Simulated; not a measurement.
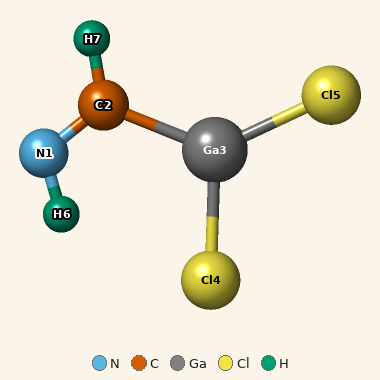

The system is CH₂Cl₂GaN, SMILES N=[CH][Ga]([Cl])[Cl]; the picture shows the reference structure. Coordinates scanned: (1) dihedral N1–C2–Ga3–Cl4; (2) dihedral H6–N1–C2–Ga3. Nothing is relaxed (all other coordinates rigid). The grid has 15 × 15 points; 113 points were computed and 112 follow by symmetry. Points are written as (first, second). All energies are given in kcal/mol relative to the lowest grid point. Energies and slopes of some neighbouring points disagree (a jump in structure or state, or too coarse a mesh). The dihedral twists a double bond; near 90° a spin-restricted reference is unreliable. Level of theory: RKS SPW92 (LDA)/def2-TZVP.

Its coordinates:

```yaml
atoms:
  - { symbol: N, position_ang: [-0.6749, -0.0742, 1.5715] }
  - { symbol: C, position_ang: [0.3649, 0.1672, 0.9026] }
  - { symbol: Ga, position_ang: [0.3142, 0.0111, -1.0589] }
  - { symbol: Cl, position_ang: [-1.6384, -0.5786, -1.6864] }
  - { symbol: Cl, position_ang: [1.7610, 0.3050, -2.5709] }
  - { symbol: H, position_ang: [-1.4822, -0.3423, 0.9755] }
  - { symbol: H, position_ang: [1.2854, 0.4623, 1.4363] }
```

Range: dihedral N1–C2–Ga3–Cl4 from −180 to 156°; dihedral H6–N1–C2–Ga3 from −180 to 156°.

> Predict the map.

The lowest grid point is at (−12°, 12°). Some other grid points that lie below all their computed neighbours, which need not make them true minima: (−180°, −180°) (3.3 kcal/mol higher); (−156°, −12°) (4.3 kcal/mol higher); (156°, 12°) (4.3 kcal/mol higher). The highest grid point, (−156°, 84°), lies 47.4 kcal/mol above the lowest.

| dihedral H6–N1–C2–Ga3 ↓, dihedral N1–C2–Ga3–Cl4 → | −180 | −156 | −132 | −108 | −84 | −60 | −36 | −12 | 12 | 36 | 60 | 84 | 108 | 132 | 156 |
| --- | --- | --- | --- | --- | --- | --- | --- | --- | --- | --- | --- | --- | --- | --- | --- |
| 156 | 7.9 | 7.4 | 7.5 | 7.9 | 8.3 | 8.5 | 8.5 | 8.3 | 8.5 | 9.1 | 9.8 | 10.3 | 10.3 | 9.7 | 8.8 |
| 132 | 21.2 | 20.1 | 19.7 | 19.9 | 20.5 | 21.0 | 21.1 | 21.2 | 21.5 | 22.2 | 23.3 | 24.2 | 24.5 | 24.0 | 22.7 |
| 108 | 39.8 | 38.3 | 37.4 | 37.4 | 37.8 | 38.4 | 38.6 | 38.8 | 39.2 | 39.9 | 41.0 | 41.9 | 42.6 | 42.5 | 41.4 |
| 84 | 47.2 | 47.4 | 47.2 | 46.7 | 46.0 | 45.2 | 44.6 | 44.6 | 45.2 | 45.9 | 46.3 | 46.2 | 46.1 | 46.2 | 46.6 |
| 60 | 30.6 | 32.2 | 33.2 | 33.1 | 31.6 | 29.5 | 27.8 | 27.6 | 28.5 | 29.7 | 30.3 | 30.0 | 29.3 | 28.9 | 29.4 |
| 36 | 13.7 | 15.2 | 16.4 | 16.5 | 15.2 | 12.9 | 10.6 | 9.8 | 11.0 | 12.8 | 14.1 | 14.3 | 13.6 | 12.9 | 12.9 |
| 12 | 4.3 | 5.2 | 6.3 | 6.7 | 6.1 | 4.2 | 1.6 | 0.0 | 0.6 | 2.7 | 4.8 | 5.8 | 5.7 | 5.0 | 4.3 |
| −12 | 4.3 | 4.3 | 5.0 | 5.7 | 5.8 | 4.8 | 2.7 | 0.6 | 0.0 | 1.6 | 4.2 | 6.1 | 6.7 | 6.3 | 5.2 |
| −36 | 13.7 | 12.9 | 12.9 | 13.6 | 14.3 | 14.1 | 12.8 | 11.0 | 9.8 | 10.6 | 12.9 | 15.2 | 16.5 | 16.4 | 15.2 |
| −60 | 30.6 | 29.4 | 28.9 | 29.3 | 30.0 | 30.3 | 29.7 | 28.5 | 27.6 | 27.8 | 29.5 | 31.6 | 33.1 | 33.2 | 32.2 |
| −84 | 47.2 | 46.6 | 46.2 | 46.1 | 46.2 | 46.3 | 45.9 | 45.2 | 44.6 | 44.6 | 45.2 | 46.0 | 46.7 | 47.2 | 47.4 |
| −108 | 39.8 | 41.4 | 42.5 | 42.6 | 41.9 | 41.0 | 39.9 | 39.2 | 38.8 | 38.6 | 38.4 | 37.8 | 37.4 | 37.4 | 38.3 |
| −132 | 21.2 | 22.7 | 24.0 | 24.5 | 24.2 | 23.3 | 22.2 | 21.5 | 21.2 | 21.1 | 21.0 | 20.5 | 19.9 | 19.7 | 20.1 |
| −156 | 7.9 | 8.8 | 9.7 | 10.3 | 10.3 | 9.8 | 9.1 | 8.5 | 8.3 | 8.5 | 8.5 | 8.3 | 7.9 | 7.5 | 7.4 |
| −180 | 3.3 | 3.5 | 4.0 | 4.5 | 4.7 | 4.6 | 4.2 | 3.9 | 3.9 | 4.2 | 4.6 | 4.7 | 4.5 | 4.0 | 3.5 |

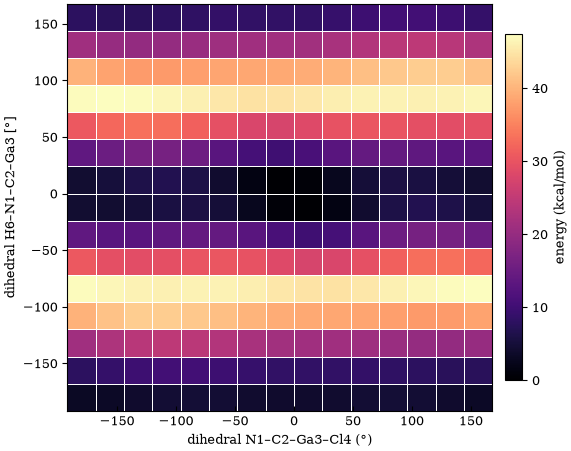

In the figure: one coloured cell a grid point.

Time for the 113 points that were run: 11 min on 1 thread of Arm Neoverse V2, on a shared host.
